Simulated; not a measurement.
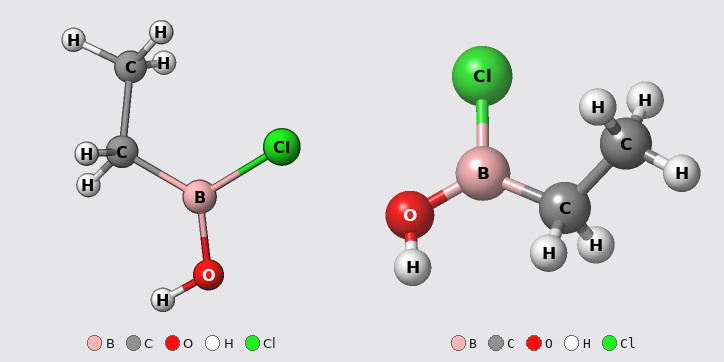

Both panels show the same species.

Computed geometry: PBE0-D4/def2-TZVP optimisation.

What does the picture show?

Formula C₂H₆BClO. This geometry has C1 symmetry. Coordination: 1 B trigonal planar; 2 C tetrahedral; 1 O bent.

More results for the same structure follow; atom numbers are the same in all pictures, views and colours differ.

## Dipole moment

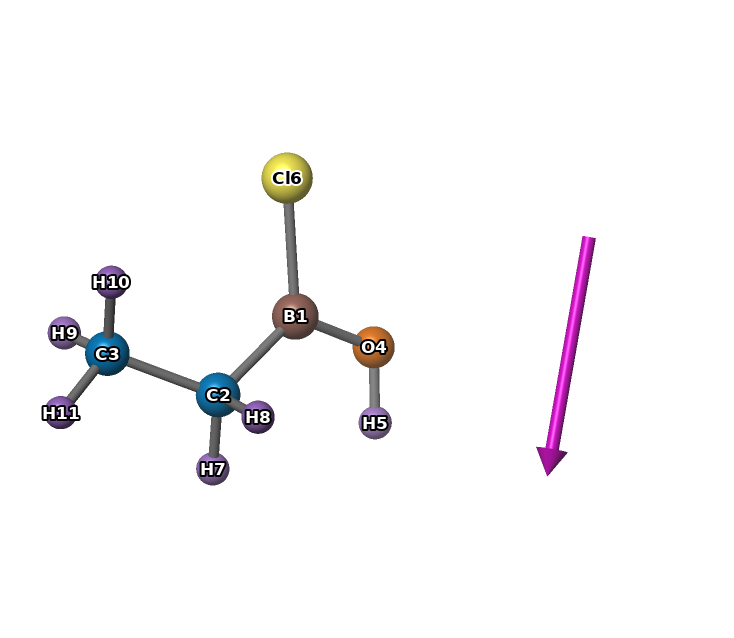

The arrow beside the molecule shows the direction of the dipole moment, from the negative to the positive end (its length means nothing). Method: RKS PBE0-D4/def2-TZVP.

Question: How large is the dipole moment?

Answer: 2.88 D; it points from the side of Cl6 to the side of H7 (the outermost atoms at the two ends).

## Vibrations

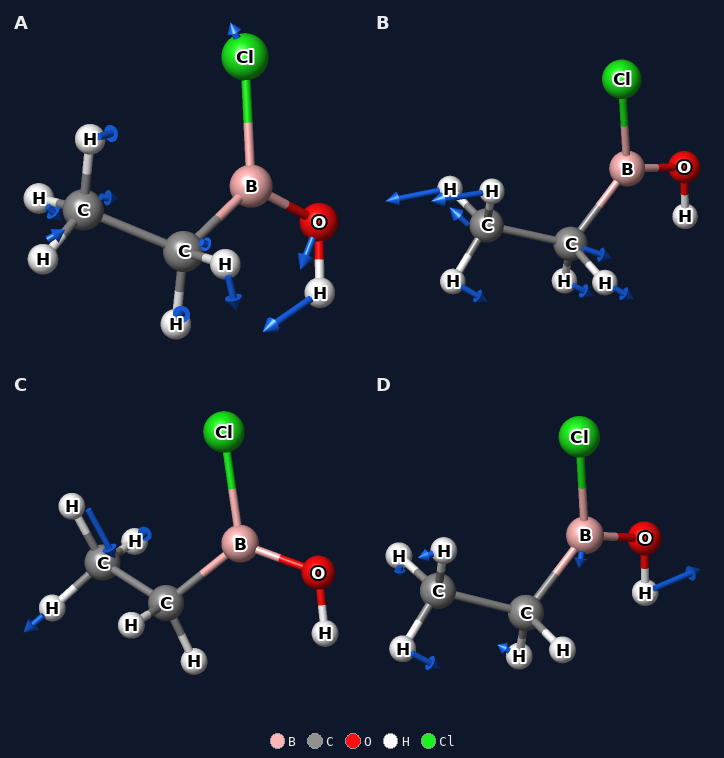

4 normal modes of one molecule or complex, as arrows. Harmonic vibrations computed with RKS PBE0-D4/def2-TZVP at a stationary point of the same level.

Question: Match the panels to the wavenumbers 362 cm⁻¹, 899 cm⁻¹, 1072 cm⁻¹, 3136 cm⁻¹.

Answer: A: 362 cm⁻¹
B: 1072 cm⁻¹
C: 3136 cm⁻¹, C–H stretching
D: 899 cm⁻¹

## Charges

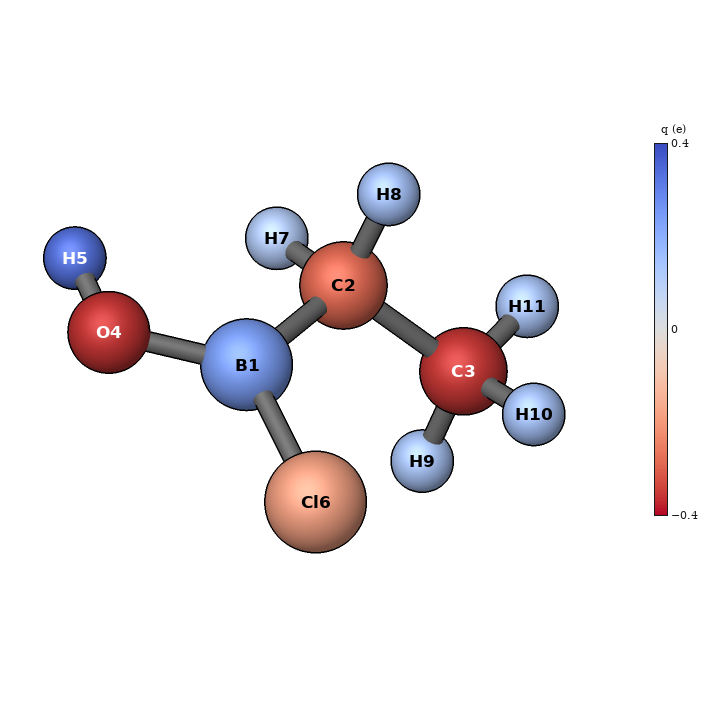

Atoms are coloured by their Mulliken charges. Level of theory: RKS PBE0-D4/def2-TZVP.

Question: Which atom carries the highest charge (most positive or least negative)?

Answer: H5 (0.33 e).

Question: And the lowest?

Answer: C3, O4 (−0.36 e).

Give the Mulliken charges atom by atom.

```tsv
atom	value (e)
B1	0.23
C2	−0.28
C3	−0.36
O4	−0.36
H5	0.33
Cl6	−0.18
H7	0.10
H8	0.13
H9	0.12
H10	0.13
H11	0.12
```

Mulliken values depend strongly on the basis set and can even reverse the polarity of a bond.

Wall-clock times with 11 atoms in the input: PBE0-D4/def2-TZVP, 71 s; PBE0-D4/def2-TZVP vibrational analysis, 1.8 min. They ran on 4 threads of Arm Neoverse V2. Launch command: `dft run in.yaml --threads 4 --pin off --events-out ev --progress --plain --max-ram 9574MiB`. This isn't a like-for-like benchmark. The hosts were shared, and the program was a development build.
